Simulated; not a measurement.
**LaZn3P3 (P6_3/mmc): the dielectric response by several routes**

How strongly does LaZn3P3 (P6_3/mmc) screen? Routes: perturbation theory, a sum over states and the RPA step of G0W0.

Method: linear response on r2SCAN, plane waves, PAW.

**1. The starting structure**

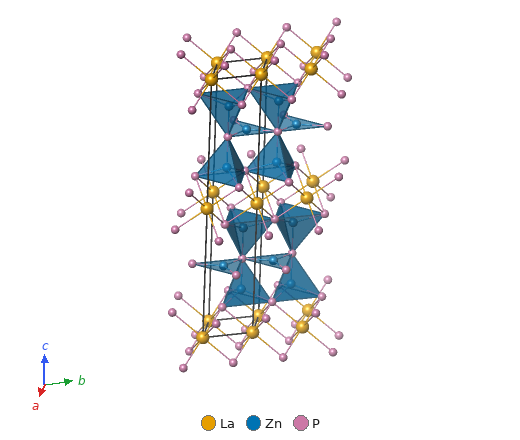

The cell as given, slightly off an axis (lanthanum orange, zinc blue, phosphorus pink). 1×2×1 cells are drawn. Some periodic images of atoms are drawn too.

Structure file:

```cif
data_structure
_symmetry_space_group_name_H-M 'P6_3/mmc'
_symmetry_Int_Tables_number 194
_cell_length_a 4.0490
_cell_length_b 4.0490
_cell_length_c 20.1838
_cell_angle_alpha 90.000
_cell_angle_beta 90.000
_cell_angle_gamma 120.000
_cell_volume 286.57
loop_
_atom_site_label
_atom_site_type_symbol
_atom_site_symmetry_multiplicity
_atom_site_Wyckoff_symbol
_atom_site_fract_x
_atom_site_fract_y
_atom_site_fract_z
_atom_site_occupancy
La1 La 2 a 0.00000 0.00000 0.50000 1
Zn1 Zn 2 d 0.66667 0.33333 0.25000 1
Zn2 Zn 4 f 0.66667 0.33333 0.63116 1
P1 P 4 f 0.66667 0.33333 0.08964 1
P2 P 2 c 0.66667 0.33333 0.75000 1
```

The cell and positions are those that the Materials Project relaxed with its own functionals (PBE, PBE+U or r2SCAN), kept fixed. Spin-orbit coupling is left out unless a step names it.

**2. Response to a homogeneous field**

ε∞ sets how strongly the crystal screens. Perturbation theory gives it with local fields and without a sum over empty bands.

This step: dielectric response by perturbation theory, r2SCAN, plane waves, PAW; PAW set soft_1.

Contents of input.yaml:

```yaml
crystal:
  lattice:
    - [4.049012186, 0.0, 0.0]
    - [-2.024506093, 3.5065474133, 0.0]
    - [0.0, 0.0, 20.18381147]
  atoms:
    - { symbol: La, position: [0.0, 0.0, 0.5] }
    - { symbol: La, position: [0.0, 0.0, 0.0] }
    - { symbol: Zn, position: [0.66666667, 0.33333333, 0.25] }
    - { symbol: Zn, position: [0.33333333, 0.66666667, 0.75] }
    - { symbol: Zn, position: [0.66666667, 0.33333333, 0.63115875] }
    - { symbol: Zn, position: [0.33333333, 0.66666667, 0.36884125] }
    - { symbol: Zn, position: [0.33333333, 0.66666667, 0.13115875] }
    - { symbol: Zn, position: [0.66666667, 0.33333333, 0.86884125] }
    - { symbol: P, position: [0.66666667, 0.33333333, 0.08963959] }
    - { symbol: P, position: [0.33333333, 0.66666667, 0.91036041] }
    - { symbol: P, position: [0.33333333, 0.66666667, 0.58963959] }
    - { symbol: P, position: [0.66666667, 0.33333333, 0.41036041] }
    - { symbol: P, position: [0.66666667, 0.33333333, 0.75] }
    - { symbol: P, position: [0.33333333, 0.66666667, 0.25] }
kpoints:
  mp_grid: { grid: [6, 6, 2] }
hamiltonian:
  xc: r2scan
  pseudopotentials: { kind: paw, paw: { folder: soft_1 } }
scf:
  occupations: { method: fixed }
dielectric: {}
```

On the command line:

```bash
$ dft run input.yaml --threads 3 --pin off --max-ram 92160MiB --backend cuda --events-out ev --progress --plain --runs-dir out --devices 1 --max-vram 13GiB
```

Numbers of over 12 decimals in the logs are rounded to 6 here.

The log of the run:

```text
GPUs: using 1 of 1 available (devices: 1).
Engine: dft, x86_64-unknown-linux-gnu
Pseudopotentials: kind: paw
Pseudopotential: La, paw, valence charge 11, recommended cutoff 500 eV (meta_gga), soft_1/La.paw
Pseudopotential: Zn, paw, valence charge 12, recommended cutoff 500 eV (meta_gga), soft_1/Zn.paw
Pseudopotential: P, paw, valence charge 5, recommended cutoff 500 eV (meta_gga), soft_1/P.paw
Functional definition: r2SCAN
  parameter k0 = 0.174
  parameter k1 = 0.065
  parameter a1 = 4.9479
  exchange = r2scan_x(k0 = k0, k1 = k1, a1 = a1)
  correlation = r2scan_c
device memory: the entry about to start is reckoned to put 4.6 GiB on a device that reports 53.7 GiB free (of which the cap on the GPU budget leaves the run 13.0 GiB)
GPU FFT provider: cuFFT
GPU libraries: cuBLAS 13.8.2, cuFFT 12.4.0, cuSOLVER 12.3.4
Crystal: 14 atoms, lattice volume = 286.571 Å³
Basis set: ecut = 500 eV, 7303 PW (Γ), exchange–correlation on 120×120×600 points (64 copies of the dense FFT grid, shifted against one another)
Bands: 76, of which v1, the nominal top of the filled ones, is band 62 counted from 1 (61 counted from 0)
Symmetry: 24 space group operations
k-points: 26 of 72 (irreducible under 2 space group operations, time reversal used)
Non-local potential: La, projectors of the file, l = 0: 3, l = 1: 2, l = 2: 2, l = 3: 3
Non-local potential: Zn, projectors of the file, l = 0: 2, l = 1: 2, l = 2: 3, l = 3: 1
Non-local potential: P, projectors of the file, l = 0: 2, l = 1: 2, l = 2: 1
PAW form: soft (Blöchl's): semilocal exchange-correlation on the pseudo side does not see the compensation charge
PAW frozen core: La, regenerated for the run's functional (the file was generated under x = pbe(κ = 0.804, μ = 0.219515), c = pbe(β = 0.066725))
PAW frozen core: Zn, regenerated for the run's functional (the file was generated under x = pbe(κ = 0.804, μ = 0.219515), c = pbe(β = 0.066725))
PAW frozen core: P, regenerated for the run's functional (the file was generated under x = pbe(κ = 0.804, μ = 0.219515), c = pbe(β = 0.066725))
PAW one-centre angular grid: La, 974 points (default); XC on 160 Gauss nodes
PAW one-centre angular grid: Zn, 590 points (default); XC on 160 Gauss nodes
PAW one-centre angular grid: P, 302 points (default); XC on 160 Gauss nodes
Initial density: superposition of atomic densities (chi_scale 0.1, normalization cell, long waves kept (reshape's long-wave potential 0.53 eV rms))
Initial wavefunctions: pseudopotential atomic-orbital guess
GPU buffer pool allocated for 135000 grid points (all kernels)
GPU transforms: local potential and band sums: pruned to the plane-wave sphere, on 30×30×150
Functional: x = r2scan, c = r2scan; τ floored in thin density (d = 2e-4 eV/Å³)
SCF iter   1: F=—  HF=-37059.460261 eV  |F-HF|=—  |Δ(HF+E_count)|=         —  Δρ=8.47e-2  dr2=1.83e2  dr2_τ=5.56e-1  ethr=3.10e-3  ⟨swp⟩=5.0  Hψ=8198  notcnv=0  defer=213
preconditioner: auto → Resta (q_TF=auto, 2.373 Å⁻¹)  ε∞=15.3  [insulator: Δε(μ)=0.000 eV  Ē_g=6.347 eV  n_scr=68 (ndim 8)  ℏωp=24.0 eV  f_vac=0.000  ε∞_Penn≈15.3]
SCF iter   2: F=—  HF=-37050.933435 eV  |F-HF|=—  |Δ(HF+E_count)|=    8.53e0  Δρ=4.96e-2  dr2=7.71e0  dr2_τ=8.06e-1  ethr=3.10e-3  ⟨swp⟩=6.2  Hψ=5216  notcnv=0  defer=292
SCF iter   3: F=—  HF=-37049.883280 eV  |F-HF|=—  |Δ(HF+E_count)|=    1.05e0  Δρ=2.53e-2  dr2=2.94e0  dr2_τ=1.91e-2  ethr=3.10e-3  ⟨swp⟩=3.2  Hψ=4152  notcnv=0  defer=283
SCF iter   4: F=—  HF=-37049.630102 eV  |F-HF|=—  |Δ(HF+E_count)|=   2.53e-1  Δρ=2.16e-2  dr2=8.92e-1  dr2_τ=1.72e-2  ethr=2.37e-3  ⟨swp⟩=3.5  Hψ=4840  notcnv=0  defer=299
SCF iter   5: F=—  HF=-37049.345033 eV  |F-HF|=—  |Δ(HF+E_count)|=   2.85e-1  Δρ=5.02e-3  dr2=2.24e-1  dr2_τ=1.99e-3  ethr=7.20e-4  ⟨swp⟩=2.1  Hψ=3621  notcnv=0  defer=303
SCF iter   6: F=—  HF=-37049.321947 eV  |F-HF|=—  |Δ(HF+E_count)|=   2.31e-2  Δρ=1.30e-3  dr2=1.39e-2  dr2_τ=1.22e-4  ethr=1.80e-4  ⟨swp⟩=4.9  Hψ=3594  notcnv=0  defer=312
SCF iter   7: F=—  HF=-37049.322025 eV  |F-HF|=—  |Δ(HF+E_count)|=   7.85e-5  Δρ=1.27e-3  dr2=6.67e-3  dr2_τ=4.81e-5  ethr=1.12e-5  ⟨swp⟩=3.9  Hψ=3569  notcnv=0  defer=312
SCF iter   8: F=—  HF=-37049.322240 eV  |F-HF|=—  |Δ(HF+E_count)|=   2.15e-4  Δρ=1.05e-3  dr2=3.60e-3  dr2_τ=2.50e-5  ethr=5.38e-6  ⟨swp⟩=2.7  Hψ=3089  notcnv=0  defer=312
SCF iter   9: F=—  HF=-37049.321016 eV  |F-HF|=—  |Δ(HF+E_count)|=   1.22e-3  Δρ=2.79e-4  dr2=8.47e-4  dr2_τ=3.68e-6  ethr=2.91e-6  ⟨swp⟩=2.9  Hψ=3488  notcnv=0  defer=309
SCF iter  10: F=—  HF=-37049.320893 eV  |F-HF|=—  |Δ(HF+E_count)|=   1.23e-4  Δρ=1.02e-4  dr2=6.03e-5  dr2_τ=3.39e-7  ethr=6.83e-7  ⟨swp⟩=3.9  Hψ=3778  notcnv=0  defer=312
[...]
SCF iter  15: F=—  HF=-37049.321025 eV  |F-HF|=—  |Δ(HF+E_count)|=   3.63e-8  Δρ=1.04e-6  dr2=3.16e-9  dr2_τ=3.57e-11  ethr=4.43e-11  ⟨swp⟩=2.3  Hψ=3044  notcnv=0  defer=299
SCF iter  16: F=—  HF=-37049.321025 eV  |F-HF|=—  |Δ(HF+E_count)|=  6.62e-10  Δρ=2.22e-7  dr2=1.62e-10  dr2_τ=7.15e-12  ethr=2.54e-12  ⟨swp⟩=2.4  Hψ=3248  notcnv=0  defer=299
SCF iter  17: F=-37049.321025 eV  HF=-37049.321025 eV  |F-HF|=1.02e-10  |Δ(HF+E_count)|=  4.37e-11  Δρ=2.20e-7  dr2=8.69e-11  dr2_τ=8.73e-13  ethr=1.00e-12  ⟨swp⟩=19.5  Hψ=12763  notcnv=0
SCF 1 converged in 17 iterations: F = -37049.321025 eV  dr2 = 8.69e-11
  greatest PAW one-centre occupation: 0.983 electrons in one spin orbital (limit 2), on the Zn atom at site 3 (counted from 0), in its partial waves of l = 2
the response reads at least the filled bands of the reference SCF and the lowest empty band at each k-point, and that SCF's band table does not vouch for those bands. The notice of the band table in this run's record says why
device memory: the entry about to start is reckoned to put 0.1 GiB (of the 0.3 GiB reckoned in all, the device holds 0.3 GiB already) on a device that reports 62.8 GiB free (of which the cap on the GPU budget leaves the run 12.8 GiB)
device memory: the entry about to start is reckoned to put 6.5 GiB (of the 6.7 GiB reckoned in all, the device holds 0.3 GiB already) on a device that reports 58.9 GiB free (of which the cap on the GPU budget leaves the run 12.8 GiB)
DFPT response loops at Γ: preconditioner auto → Resta (q_TF=auto, 2.373 Å⁻¹)  ε∞=12.6 (no band partly filled); β = 1.00, the filter's whole step (`scf.mixing.beta` (0.50) is not read by the response loops at its default; to damp them type it under 1.00, their step now; it binds the ground state too); Broyden in place of MSR1
── the response to a field inside a basis, on 16×16×4 k-points: an SCF that follows is theirs, and a resumed run solves both again ──
device memory: the entry about to start is reckoned to put 2.9 GiB on a device that reports 55.9 GiB free (of which the cap on the GPU budget leaves the run 12.8 GiB)
GPU FFT provider: cuFFT
GPU libraries: cuBLAS 13.8.2, cuFFT 12.4.0, cuSOLVER 12.3.4
Bands: 63, of which v1, the nominal top of the filled ones, is band 62 counted from 1 (61 counted from 0)
k-points: 144 of 1024 (irreducible under 8 space group operations)
Initial density: handed on by an earlier stage of this run
Initial wavefunctions: pseudopotential atomic-orbital guess (no wavefunctions were taken with the density)
GPU buffer pool allocated for 135000 grid points (all kernels)
GPU transforms: band sums: pruned to the plane-wave sphere, on 30×30×150
Eigensolver: Dense (144 Hₖ)
SCF iter   1: F=—  HF=-37048.525388 eV  |F-HF|=—  |Δ(HF+E_count)|=         —  Δρ=6.44e-4  dr2=7.22e-4  dr2_τ=1.01e-4  ethr=1.00e-1
preconditioner: auto → Resta (q_TF=auto, 2.373 Å⁻¹)  ε∞=9.2  [insulator: Δε(μ)=0.420 eV  Ē_g=8.369 eV  n_scr=68 (ndim 8)  ℏωp=24.0 eV  f_vac=0.016  ε∞_Penn≈9.2]
SCF iter   2: F=—  HF=-37048.525499 eV  |F-HF|=—  |Δ(HF+E_count)|=   1.11e-4  Δρ=5.72e-4  dr2=5.08e-4  dr2_τ=6.90e-6  ethr=5.83e-7
SCF iter   3: F=—  HF=-37048.525603 eV  |F-HF|=—  |Δ(HF+E_count)|=   1.04e-4  Δρ=3.41e-4  dr2=1.59e-4  dr2_τ=3.22e-6  ethr=4.09e-7
SCF iter   4: F=—  HF=-37048.525519 eV  |F-HF|=—  |Δ(HF+E_count)|=   8.47e-5  Δρ=5.10e-5  dr2=9.49e-6  dr2_τ=1.95e-7  ethr=1.28e-7
SCF iter   5: F=—  HF=-37048.525522 eV  |F-HF|=—  |Δ(HF+E_count)|=   3.65e-6  Δρ=2.75e-5  dr2=2.07e-6  dr2_τ=7.23e-8  ethr=7.65e-9
SCF iter   6: F=—  HF=-37048.525522 eV  |F-HF|=—  |Δ(HF+E_count)|=   6.09e-8  Δρ=1.21e-5  dr2=2.87e-7  dr2_τ=5.97e-9  ethr=1.67e-9
SCF iter   7: F=-37048.525522 eV  HF=-37048.525522 eV  |F-HF|=1.98e-8  |Δ(HF+E_count)|=   1.63e-8  Δρ=5.41e-6  dr2=7.46e-8  dr2_τ=9.49e-10  ethr=2.31e-10
SCF 1 converged in 7 iterations: F = -37048.525522 eV  dr2 = 7.46e-8
device memory: the entry about to start is reckoned to put 0.1 GiB (of the 1.2 GiB reckoned in all, the device holds 1.1 GiB already) on a device that reports 36.6 GiB free (of which the cap on the GPU budget leaves the run 11.8 GiB)
device memory: the entry about to start is reckoned to put 10.6 GiB on a device that reports 28.7 GiB free (of which the cap on the GPU budget leaves the run 12.7 GiB)
DFPT response loops at Γ: preconditioner auto → Resta (q_TF=auto, 2.373 Å⁻¹)  ε∞=11.9 (no band partly filled); β = 1.00, the filter's whole step (`scf.mixing.beta` (0.50) is not read by the response loops at its default; to damp them type it under 1.00, their step now; it binds the ground state too); Broyden in place of MSR1
SCF converged after 17 iterations
Free energy (F): -37049.321025 eV
Harris-Foulkes:  -37049.321025 eV  (|F-HF|=1.02e-10)
Internal energy: -37049.321025 eV  (E = F + TS)
E sigma→0 (E₀):  -37049.321025 eV
Fermi energy:    8.663643 eV
--- Per-component energies (eV) ---
  E_band       = 62.169821
  E_kinetic    = 1661.913512
  E_local      = -13762.655880  (includes V_loc(G=0)·N_el)
  E_nonlocal   = 5309.715318
  E_hartree    = 5309.938381
  E_xc         = -1100.001453
  E_vxc        = -1017.232395  (∫ρ·V_xc dr)
  E_paw        = -25764.757711  (= ΣΔE_a)
  E_vpaw       = -2797.907796  (= ΣTr[D̂ρ^β])
  E_aug_tail   = 0.000424  (compensation charges beyond the density's cutoff)
  E_vtau       = 48.459448  (kinetic-family band-sum trace: ∫τ·v_τ [+ j·A + Jᵃ·Aᵃ] dr)
  E_ewald      = -8701.969307
  E_core_change = -1.504309  (= ΣΔE_core)
  E_smearing   = -0.000000  (= −TS)
  E_closure    = -0.000000  (closes the sum)
  Σ components = -37049.321025   (vs F -37049.321025, Δ=0.00e0)
--- Band table (eV; the first three rows and the last of 26) ---
  k-point 0: bands = [... 58 lower, 8.4756, 8.4756, 8.6636, 8.6636, 10.0197, 10.0524, 10.3582, 10.4190, ... 10 higher]
  k-point 1: bands = [... 58 lower, 8.5749, 8.5749, 8.5749, 8.5749, 10.0361, 10.0361, 10.3783, 10.3783, ... 10 higher]
  k-point 2: bands = [... 58 lower, 7.7379, 7.9202, 8.0824, 8.2870, 9.8568, 9.8826, 10.3674, 10.7022, ... 10 higher]
  k-point 25: bands = [... 58 lower, 6.6988, 6.6988, 7.3202, 7.3202, 9.8165, 9.8165, 10.5698, 10.5698, ... 10 higher]
--- Dielectric response (ions clamped): 3 representative field directions + reference, inside a basis on a mesh of 1024 k-points (Σ response iterations 18) ---
  ε∞ (high-frequency dielectric tensor):
       11.988930     0.000000     0.000000
       -0.000000    11.988930    -0.000000
        0.000000    -0.000000    12.042404
  Born effective charges Z* (e; rows j = field, columns β = displacement):
    site 0:
         4.06072   -0.00000   -0.00000
        -0.00000    4.06072    0.00000
        -0.00000    0.00000    3.88501
    site 1:
         4.06072   -0.00000    0.00000
        -0.00000    4.06072   -0.00000
         0.00000   -0.00000    3.88501
    site 2:
         1.95014    0.00000    0.00000
         0.00000    1.95014   -0.00000
        -0.00000   -0.00000    1.57682
    site 3:
         1.95014    0.00000    0.00000
         0.00000    1.95014   -0.00000
        -0.00000    0.00000    1.57682
    site 4:
         1.75871    0.00000    0.00000
        -0.00000    1.75871    0.00000
         0.00000   -0.00000    2.50648
    site 5:
         1.75871   -0.00000   -0.00000
        -0.00000    1.75871    0.00000
         0.00000   -0.00000    2.50648
    site 6:
         1.75871   -0.00000    0.00000
         0.00000    1.75871   -0.00000
        -0.00000    0.00000    2.50648
    site 7:
         1.75871   -0.00000    0.00000
        -0.00000    1.75871   -0.00000
        -0.00000    0.00000    2.50648
    site 8:
        -3.70851   -0.00000   -0.00000
         0.00000   -3.70851    0.00000
        -0.00000   -0.00000   -3.24444
    site 9:
        -3.70851   -0.00000   -0.00000
         0.00000   -3.70851    0.00000
        -0.00000   -0.00000   -3.24444
    site 10:
        -3.70851   -0.00000    0.00000
         0.00000   -3.70851   -0.00000
        -0.00000    0.00000   -3.24444
    site 11:
        -3.70851   -0.00000   -0.00000
        -0.00000   -3.70851   -0.00000
        -0.00000    0.00000   -3.24444
    site 12:
        -2.11125    0.00000    0.00000
         0.00000   -2.11125   -0.00000
        -0.00000    0.00000   -3.98591
    site 13:
        -2.11125    0.00000    0.00000
         0.00000   -2.11125   -0.00000
        -0.00000    0.00000   -3.98591
  Z* charge neutrality: 4.232e-2 e pre-enforcement
  solved inside a basis spanned on kpoints, on 16×16×4 k-points, taken by the longest dipole's decay: ε∞ is read to err by 7.5e-2, Z* by 1.0e-1 e (field_mesh: kpoints solves on kpoints); Z* is corrected for what the basis lacks
```

Wall time 4.3 min (1 × NVIDIA H100 80GB HBM3 (shared by 6 runs) with 3 threads of AMD EPYC 7R13 (Zen 3), shared host); peak memory 13 GiB.

Reading the cycles: dr2 is the Hartree energy of the density residual (eV), the measure of convergence; HF is the Harris–Foulkes estimate of the energy, which meets the free energy F at convergence.

Numbers from this step:

| Quantity | Value |
| --- | --- |
| stated error of ε∞ | 0.075 |

One over ε∞ averages 0.08, well under the quarter of exact exchange in PBE0, which by this rule of thumb may open the gap too far.

High-frequency dielectric tensor:

```
11.99  0.00  0.00
 0.00 11.99  0.00
 0.00  0.00 12.04
```

Born effective charge (e), principal values of the symmetric part by kind of site:

| atom | atoms with these values | low | middle | high | mean |
| --- | --- | --- | --- | --- | --- |
| La1 | 2 | 3.89 | 4.06 | 4.06 | 4.00 |
| Zn3 | 2 | 1.58 | 1.95 | 1.95 | 1.83 |
| Zn5 | 4 | 1.76 | 1.76 | 2.51 | 2.01 |
| P9 | 4 | -3.71 | -3.71 | -3.24 | -3.55 |
| P13 | 2 | -3.99 | -2.11 | -2.11 | -2.74 |

In full for Zn5:

```
1.76 0.00 0.00
0.00 1.76 0.00
0.00 0.00 2.51
```

(Continued in part 2 of 2.)

[Paths, hosts, dates, memory and timing lines, banners, echoed tables and standing remarks are left out of the program output.]

[Logs are printed without paths, hosts, clocks, repeated set-up lines and the standing remarks that a program may print on its own settings, such as how far it seeks lower states.]

[Runs of the session that timed out or met a known fault of the program may be left out.]

[Cells called generated may have been cut or substituted from an entry of the Crystallography Open Database or the Materials Project.]

[Hosts, paths, dates, database ids (printed as entryN), source tags and the programs' standing remarks are cut or masked in the printed files.]
